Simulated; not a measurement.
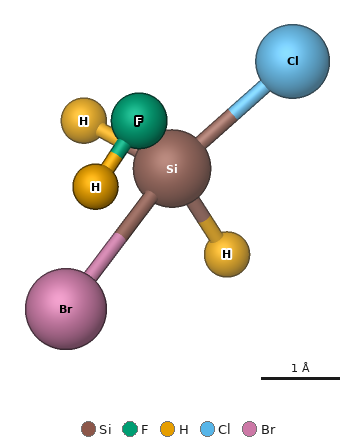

Figure 1. The starting structure (ball-and-stick view, seen at a tilt). Bond lengths as drawn: Br–Si 2.56 Å, Cl–Si 2.09 Å, F–H 1.04 Å and H–Si 1.47 to 1.48 Å.

## Molecular dynamics, with input and output: SiH3BrClF (part 1 of 3)

System: SiH3BrClF.
Method: RKS r2SCAN/def2-SVP.

It belongs to a series of runs on one base structure; here: dynamics from the highest image of the converged band.

Input
```yaml
crystal:
  periodic: [false, false, false]
  atoms:
    - { symbol: Si, position_ang: [-0.115516, 0.539135, 0.193179] }
    - { symbol: F, position_ang: [-0.155797, -1.40982, 0.38308] }
    - { symbol: H, position_ang: [-1.47239, 0.715919, -0.354422] }
    - { symbol: H, position_ang: [0.866568, 1.628267, -0.000821] }
    - { symbol: Cl, position_ang: [-0.236677, 0.583015, 2.276382] }
    - { symbol: H, position_ang: [0.233344, -1.561724, -0.572762] }
    - { symbol: Br, position_ang: [0.880368, -0.494688, -1.924739] }
basis:
  gaussian: { orbitals: def2-SVP }
hamiltonian:
  xc: r2scan
md:
  timestep: 0.5
  n_steps: 200
  ensemble: nve
  temperature: 300.0
  initial_velocities: maxwell_boltzmann
  seed: 2818
```

Run on 2 threads of AMD EPYC (Zen 3), 16 GiB of memory available, shared host.

Launch command:
```bash
dft run input.yaml --threads 2 --pin off --max-ram 3072MiB --backend cpu --events-out ev --progress --plain --runs-dir out
```

Output
```
Engine: dft, x86_64-unknown-linux-gnu
Functional definition: r2SCAN
  parameter k0 = 0.174
  parameter k1 = 0.065
  parameter a1 = 4.9479
  exchange = r2scan_x(k0 = k0, k1 = k1, a1 = a1)
  correlation = r2scan_c
1058 factors; their error is unknown
mean field evaluation 1: about -93193.0448 eV, gradient 2.4e1 eV
mean field evaluation 2: about -93192.1901 eV, gradient 3.5e1 eV
mean field evaluation 4: about -93194.0456 eV, gradient 1.9e0 eV
mean field evaluation 8: about -93194.0504 eV, gradient 1.1e-1 eV
mean field evaluation 16: about -93193.9458 eV, gradient 6.4e-5 eV
mean field -93193.94576613 eV, -3424.8143377801 hartree, gradient 1.4e-5 eV, S^2 0.000000; 0 other end points of the search recorded, 0 dependent functions left out
the calculation of the forces begins
reference -93193.94577348 eV, -3424.8143380502 hartree; 39, 39 occupied and 58, 58 virtual orbitals, 1058 factors
md step     0: t =     0.00 fs  T =   300.0 K  F+E_penalty+E_count = -93193.94576613 eV  E_kin = 0.193890 eV  conserved = -93193.75187613 eV  (27 SCF iters)
these checks for a lower state are left out or cut short: starts, cluster_reference, orbital_swaps, neighbouring_geometries, increment
1058 factors; their error is unknown
mean field -93193.94447084 eV, -3424.8142901790 hartree, gradient 1.1e-5 eV, S^2 0.000000; 0 other end points of the search recorded, 0 dependent functions left out
the calculation of the forces begins
reference -93193.94447820 eV, -3424.8142904494 hartree; 39, 39 occupied and 58, 58 virtual orbitals, 1058 factors
md step     1: t =     0.50 fs  T =   298.0 K  F+E_penalty+E_count = -93193.94447084 eV  E_kin = 0.192605 eV  conserved = -93193.75186627 eV  (30 SCF iters)
[... from here on the SCF iterations and repeated set-up lines of each step are left out, up to the last step ...]
md step     2: t =     1.00 fs  T =   291.8 K  F+E_penalty+E_count = -93193.94043796 eV  E_kin = 0.188602 eV  conserved = -93193.75183558 eV  (31 SCF iters)
md step     3: t =     1.50 fs  T =   282.2 K  F+E_penalty+E_count = -93193.93415146 eV  E_kin = 0.182361 eV  conserved = -93193.75179008 eV  (30 SCF iters)
md step     4: t =     2.00 fs  T =   270.1 K  F+E_penalty+E_count = -93193.92633297 eV  E_kin = 0.174596 eV  conserved = -93193.75173722 eV  (31 SCF iters)
md step     5: t =     2.50 fs  T =   257.1 K  F+E_penalty+E_count = -93193.91782465 eV  E_kin = 0.166139 eV  conserved = -93193.75168558 eV  (31 SCF iters)
md step     6: t =     3.00 fs  T =   244.2 K  F+E_penalty+E_count = -93193.90945871 eV  E_kin = 0.157817 eV  conserved = -93193.75164139 eV  (31 SCF iters)
md step     7: t =     3.50 fs  T =   232.6 K  F+E_penalty+E_count = -93193.90194007 eV  E_kin = 0.150329 eV  conserved = -93193.75161144 eV  (31 SCF iters)
md step     8: t =     4.00 fs  T =   223.0 K  F+E_penalty+E_count = -93193.89574627 eV  E_kin = 0.144147 eV  conserved = -93193.75159949 eV  (31 SCF iters)
md step     9: t =     4.50 fs  T =   215.8 K  F+E_penalty+E_count = -93193.89106831 eV  E_kin = 0.139462 eV  conserved = -93193.75160642 eV  (31 SCF iters)
md step    10: t =     5.00 fs  T =   210.7 K  F+E_penalty+E_count = -93193.88779690 eV  E_kin = 0.136167 eV  conserved = -93193.75163006 eV  (30 SCF iters)
md step    11: t =     5.50 fs  T =   207.2 K  F+E_penalty+E_count = -93193.88555667 eV  E_kin = 0.133891 eV  conserved = -93193.75166582 eV  (30 SCF iters)
md step    12: t =     6.00 fs  T =   204.4 K  F+E_penalty+E_count = -93193.88378102 eV  E_kin = 0.132075 eV  conserved = -93193.75170634 eV  (31 SCF iters)
md step    13: t =     6.50 fs  T =   201.3 K  F+E_penalty+E_count = -93193.88182142 eV  E_kin = 0.130076 eV  conserved = -93193.75174539 eV  (30 SCF iters)
md step    14: t =     7.00 fs  T =   197.0 K  F+E_penalty+E_count = -93193.87906549 eV  E_kin = 0.127291 eV  conserved = -93193.75177492 eV  (31 SCF iters)
md step    15: t =     7.50 fs  T =   190.7 K  F+E_penalty+E_count = -93193.87506034 eV  E_kin = 0.123272 eV  conserved = -93193.75178786 eV  (32 SCF iters)
md step    16: t =     8.00 fs  T =   182.3 K  F+E_penalty+E_count = -93193.86961758 eV  E_kin = 0.117838 eV  conserved = -93193.75177993 eV  (31 SCF iters)
md step    17: t =     8.50 fs  T =   172.0 K  F+E_penalty+E_count = -93193.86288135 eV  E_kin = 0.111131 eV  conserved = -93193.75174994 eV  (28 SCF iters)
md step    18: t =     9.00 fs  T =   160.4 K  F+E_penalty+E_count = -93193.85534346 eV  E_kin = 0.103642 eV  conserved = -93193.75170122 eV  (31 SCF iters)
md step    19: t =     9.50 fs  T =   148.8 K  F+E_penalty+E_count = -93193.84778880 eV  E_kin = 0.096147 eV  conserved = -93193.75164150 eV  (32 SCF iters)
md step    20: t =    10.00 fs  T =   138.6 K  F+E_penalty+E_count = -93193.84117051 eV  E_kin = 0.089588 eV  conserved = -93193.75158213 eV  (32 SCF iters)
md step    21: t =    10.50 fs  T =   131.4 K  F+E_penalty+E_count = -93193.83643014 eV  E_kin = 0.084894 eV  conserved = -93193.75153580 eV  (24 SCF iters)
md step    22: t =    11.00 fs  T =   128.1 K  F+E_penalty+E_count = -93193.83429884 eV  E_kin = 0.082785 eV  conserved = -93193.75151343 eV  (24 SCF iters)
md step    23: t =    11.50 fs  T =   129.4 K  F+E_penalty+E_count = -93193.83512824 eV  E_kin = 0.083607 eV  conserved = -93193.75152099 eV  (24 SCF iters)
md step    24: t =    12.00 fs  T =   135.0 K  F+E_penalty+E_count = -93193.83879805 eV  E_kin = 0.087240 eV  conserved = -93193.75155781 eV  (24 SCF iters)
md step    25: t =    12.50 fs  T =   144.1 K  F+E_penalty+E_count = -93193.84472755 eV  E_kin = 0.093111 eV  conserved = -93193.75161666 eV  (30 SCF iters)
md step    26: t =    13.00 fs  T =   155.2 K  F+E_penalty+E_count = -93193.85198844 eV  E_kin = 0.100303 eV  conserved = -93193.75168585 eV  (31 SCF iters)
md step    27: t =    13.50 fs  T =   166.7 K  F+E_penalty+E_count = -93193.85948759 eV  E_kin = 0.107735 eV  conserved = -93193.75175249 eV  (32 SCF iters)
md step    28: t =    14.00 fs  T =   177.0 K  F+E_penalty+E_count = -93193.86617153 eV  E_kin = 0.114367 eV  conserved = -93193.75180484 eV  (32 SCF iters)
md step    29: t =    14.50 fs  T =   184.7 K  F+E_penalty+E_count = -93193.87120867 eV  E_kin = 0.119373 eV  conserved = -93193.75183545 eV  (31 SCF iters)
md step    30: t =    15.00 fs  T =   189.2 K  F+E_penalty+E_count = -93193.87411244 eV  E_kin = 0.122272 eV  conserved = -93193.75184087 eV  (31 SCF iters)
md step    31: t =    15.50 fs  T =   190.3 K  F+E_penalty+E_count = -93193.87479472 eV  E_kin = 0.122972 eV  conserved = -93193.75182249 eV  (32 SCF iters)
md step    32: t =    16.00 fs  T =   188.4 K  F+E_penalty+E_count = -93193.87354728 eV  E_kin = 0.121762 eV  conserved = -93193.75178517 eV  (30 SCF iters)
md step    33: t =    16.50 fs  T =   184.5 K  F+E_penalty+E_count = -93193.87096443 eV  E_kin = 0.119228 eV  conserved = -93193.75173643 eV  (31 SCF iters)
md step    34: t =    17.00 fs  T =   179.7 K  F+E_penalty+E_count = -93193.86782158 eV  E_kin = 0.116135 eV  conserved = -93193.75168657 eV  (32 SCF iters)
md step    35: t =    17.50 fs  T =   175.3 K  F+E_penalty+E_count = -93193.86492297 eV  E_kin = 0.113279 eV  conserved = -93193.75164393 eV  (30 SCF iters)
md step    36: t =    18.00 fs  T =   172.3 K  F+E_penalty+E_count = -93193.86295274 eV  E_kin = 0.111336 eV  conserved = -93193.75161677 eV  (27 SCF iters)
md step    37: t =    18.50 fs  T =   171.3 K  F+E_penalty+E_count = -93193.86234499 eV  E_kin = 0.110735 eV  conserved = -93193.75161044 eV  (31 SCF iters)
md step    38: t =    19.00 fs  T =   172.6 K  F+E_penalty+E_count = -93193.86320354 eV  E_kin = 0.111578 eV  conserved = -93193.75162567 eV  (30 SCF iters)
md step    39: t =    19.50 fs  T =   175.8 K  F+E_penalty+E_count = -93193.86528754 eV  E_kin = 0.113628 eV  conserved = -93193.75165936 eV  (30 SCF iters)
md step    40: t =    20.00 fs  T =   180.0 K  F+E_penalty+E_count = -93193.86806124 eV  E_kin = 0.116356 eV  conserved = -93193.75170511 eV  (32 SCF iters)
md step    41: t =    20.50 fs  T =   184.2 K  F+E_penalty+E_count = -93193.87079427 eV  E_kin = 0.119040 eV  conserved = -93193.75175404 eV  (30 SCF iters)
md step    42: t =    21.00 fs  T =   187.1 K  F+E_penalty+E_count = -93193.87269438 eV  E_kin = 0.120895 eV  conserved = -93193.75179923 eV  (31 SCF iters)
md step    43: t =    21.50 fs  T =   187.5 K  F+E_penalty+E_count = -93193.87303858 eV  E_kin = 0.121206 eV  conserved = -93193.75183243 eV  (31 SCF iters)
md step    44: t =    22.00 fs  T =   184.8 K  F+E_penalty+E_count = -93193.87129876 eV  E_kin = 0.119452 eV  conserved = -93193.75184725 eV  (31 SCF iters)
md step    45: t =    22.50 fs  T =   178.6 K  F+E_penalty+E_count = -93193.86723982 eV  E_kin = 0.115400 eV  conserved = -93193.75183990 eV  (32 SCF iters)
md step    46: t =    23.00 fs  T =   168.9 K  F+E_penalty+E_count = -93193.86098020 eV  E_kin = 0.109171 eV  conserved = -93193.75180954 eV  (32 SCF iters)
md step    47: t =    23.50 fs  T =   156.7 K  F+E_penalty+E_count = -93193.85300277 eV  E_kin = 0.101243 eV  conserved = -93193.75175936 eV  (31 SCF iters)
md step    48: t =    24.00 fs  T =   143.0 K  F+E_penalty+E_count = -93193.84410348 eV  E_kin = 0.092407 eV  conserved = -93193.75169670 eV  (31 SCF iters)
md step    49: t =    24.50 fs  T =   129.4 K  F+E_penalty+E_count = -93193.83527458 eV  E_kin = 0.083643 eV  conserved = -93193.75163193 eV  (31 SCF iters)
md step    50: t =    25.00 fs  T =   117.5 K  F+E_penalty+E_count = -93193.82753541 eV  E_kin = 0.075958 eV  conserved = -93193.75157743 eV  (31 SCF iters)
md step    51: t =    25.50 fs  T =   108.6 K  F+E_penalty+E_count = -93193.82173870 eV  E_kin = 0.070194 eV  conserved = -93193.75154477 eV  (31 SCF iters)
md step    52: t =    26.00 fs  T =   103.4 K  F+E_penalty+E_count = -93193.81839716 eV  E_kin = 0.066857 eV  conserved = -93193.75154042 eV  (31 SCF iters)
md step    53: t =    26.50 fs  T =   102.1 K  F+E_penalty+E_count = -93193.81758102 eV  E_kin = 0.066016 eV  conserved = -93193.75156461 eV  (31 SCF iters)
md step    54: t =    27.00 fs  T =   104.1 K  F+E_penalty+E_count = -93193.81891519 eV  E_kin = 0.067304 eV  conserved = -93193.75161073 eV  (28 SCF iters)
md step    55: t =    27.50 fs  T =   108.3 K  F+E_penalty+E_count = -93193.82168216 eV  E_kin = 0.070015 eV  conserved = -93193.75166695 eV  (31 SCF iters)
md step    56: t =    28.00 fs  T =   113.4 K  F+E_penalty+E_count = -93193.82500546 eV  E_kin = 0.073286 eV  conserved = -93193.75171946 eV  (31 SCF iters)
md step    57: t =    28.50 fs  T =   118.1 K  F+E_penalty+E_count = -93193.82806562 eV  E_kin = 0.076310 eV  conserved = -93193.75175556 eV  (31 SCF iters)
md step    58: t =    29.00 fs  T =   121.5 K  F+E_penalty+E_count = -93193.83029582 eV  E_kin = 0.078528 eV  conserved = -93193.75176768 eV  (32 SCF iters)
md step    59: t =    29.50 fs  T =   123.4 K  F+E_penalty+E_count = -93193.83150530 eV  E_kin = 0.079751 eV  conserved = -93193.75175408 eV  (30 SCF iters)
md step    60: t =    30.00 fs  T =   124.1 K  F+E_penalty+E_count = -93193.83190375 eV  E_kin = 0.080184 eV  conserved = -93193.75171996 eV  (29 SCF iters)
md step    61: t =    30.50 fs  T =   124.3 K  F+E_penalty+E_count = -93193.83201887 eV  E_kin = 0.080343 eV  conserved = -93193.75167607 eV  (30 SCF iters)
md step    62: t =    31.00 fs  T =   125.2 K  F+E_penalty+E_count = -93193.83253147 eV  E_kin = 0.080896 eV  conserved = -93193.75163513 eV  (31 SCF iters)
md step    63: t =    31.50 fs  T =   127.6 K  F+E_penalty+E_count = -93193.83407961 eV  E_kin = 0.082472 eV  conserved = -93193.75160773 eV  (30 SCF iters)
md step    64: t =    32.00 fs  T =   132.3 K  F+E_penalty+E_count = -93193.83709404 eV  E_kin = 0.085494 eV  conserved = -93193.75160007 eV  (30 SCF iters)
md step    65: t =    32.50 fs  T =   139.4 K  F+E_penalty+E_count = -93193.84170873 eV  E_kin = 0.090098 eV  conserved = -93193.75161036 eV  (30 SCF iters)
md step    66: t =    33.00 fs  T =   148.7 K  F+E_penalty+E_count = -93193.84777014 eV  E_kin = 0.096136 eV  conserved = -93193.75163378 eV  (30 SCF iters)
md step    67: t =    33.50 fs  T =   159.8 K  F+E_penalty+E_count = -93193.85491139 eV  E_kin = 0.103248 eV  conserved = -93193.75166389 eV  (31 SCF iters)
md step    68: t =    34.00 fs  T =   171.7 K  F+E_penalty+E_count = -93193.86265447 eV  E_kin = 0.110960 eV  conserved = -93193.75169490 eV  (31 SCF iters)
md step    69: t =    34.50 fs  T =   183.8 K  F+E_penalty+E_count = -93193.87049986 eV  E_kin = 0.118777 eV  conserved = -93193.75172291 eV  (32 SCF iters)
md step    70: t =    35.00 fs  T =   195.3 K  F+E_penalty+E_count = -93193.87798645 eV  E_kin = 0.126239 eV  conserved = -93193.75174767 eV  (31 SCF iters)
md step    71: t =    35.50 fs  T =   205.7 K  F+E_penalty+E_count = -93193.88471649 eV  E_kin = 0.132949 eV  conserved = -93193.75176768 eV  (31 SCF iters)
md step    72: t =    36.00 fs  T =   214.4 K  F+E_penalty+E_count = -93193.89037263 eV  E_kin = 0.138590 eV  conserved = -93193.75178216 eV  (32 SCF iters)
md step    73: t =    36.50 fs  T =   221.2 K  F+E_penalty+E_count = -93193.89473086 eV  E_kin = 0.142941 eV  conserved = -93193.75178981 eV  (29 SCF iters)
md step    74: t =    37.00 fs  T =   225.7 K  F+E_penalty+E_count = -93193.89767919 eV  E_kin = 0.145890 eV  conserved = -93193.75178932 eV  (31 SCF iters)
md step    75: t =    37.50 fs  T =   228.2 K  F+E_penalty+E_count = -93193.89923485 eV  E_kin = 0.147455 eV  conserved = -93193.75178022 eV  (31 SCF iters)
md step    76: t =    38.00 fs  T =   228.7 K  F+E_penalty+E_count = -93193.89954772 eV  E_kin = 0.147784 eV  conserved = -93193.75176416 eV  (31 SCF iters)
md step    77: t =    38.50 fs  T =   227.7 K  F+E_penalty+E_count = -93193.89887512 eV  E_kin = 0.147131 eV  conserved = -93193.75174452 eV  (31 SCF iters)
md step    78: t =    39.00 fs  T =   225.6 K  F+E_penalty+E_count = -93193.89752717 eV  E_kin = 0.145801 eV  conserved = -93193.75172627 eV  (31 SCF iters)
md step    79: t =    39.50 fs  T =   222.9 K  F+E_penalty+E_count = -93193.89579209 eV  E_kin = 0.144078 eV  conserved = -93193.75171401 eV  (32 SCF iters)
md step    80: t =    40.00 fs  T =   220.0 K  F+E_penalty+E_count = -93193.89386874 eV  E_kin = 0.142159 eV  conserved = -93193.75170983 eV  (30 SCF iters)
md step    81: t =    40.50 fs  T =   216.8 K  F+E_penalty+E_count = -93193.89183658 eV  E_kin = 0.140124 eV  conserved = -93193.75171216 eV  (31 SCF iters)
md step    82: t =    41.00 fs  T =   213.5 K  F+E_penalty+E_count = -93193.88968063 eV  E_kin = 0.137964 eV  conserved = -93193.75171619 eV  (32 SCF iters)
md step    83: t =    41.50 fs  T =   209.9 K  F+E_penalty+E_count = -93193.88736211 eV  E_kin = 0.135646 eV  conserved = -93193.75171651 eV  (31 SCF iters)
md step    84: t =    42.00 fs  T =   206.1 K  F+E_penalty+E_count = -93193.88489537 eV  E_kin = 0.133185 eV  conserved = -93193.75171062 eV  (30 SCF iters)
md step    85: t =    42.50 fs  T =   202.2 K  F+E_penalty+E_count = -93193.88238092 eV  E_kin = 0.130680 eV  conserved = -93193.75170090 eV  (29 SCF iters)
md step    86: t =    43.00 fs  T =   198.5 K  F+E_penalty+E_count = -93193.87996678 eV  E_kin = 0.128273 eV  conserved = -93193.75169342 eV  (30 SCF iters)
md step    87: t =    43.50 fs  T =   195.1 K  F+E_penalty+E_count = -93193.87775845 eV  E_kin = 0.126065 eV  conserved = -93193.75169373 eV  (30 SCF iters)
md step    88: t =    44.00 fs  T =   191.9 K  F+E_penalty+E_count = -93193.87573954 eV  E_kin = 0.124037 eV  conserved = -93193.75170224 eV  (30 SCF iters)
md step    89: t =    44.50 fs  T =   188.9 K  F+E_penalty+E_count = -93193.87376714 eV  E_kin = 0.122054 eV  conserved = -93193.75171311 eV  (31 SCF iters)
md step    90: t =    45.00 fs  T =   185.6 K  F+E_penalty+E_count = -93193.87166032 eV  E_kin = 0.119942 eV  conserved = -93193.75171795 eV  (30 SCF iters)
```

Timing: the r2SCAN/def2-SVP dynamics run behind this (7 atoms in its input) took 7.6 min on 2 threads of AMD EPYC 7R13 (Zen 3). The machine was shared, so the time is rough. The program was a development build.
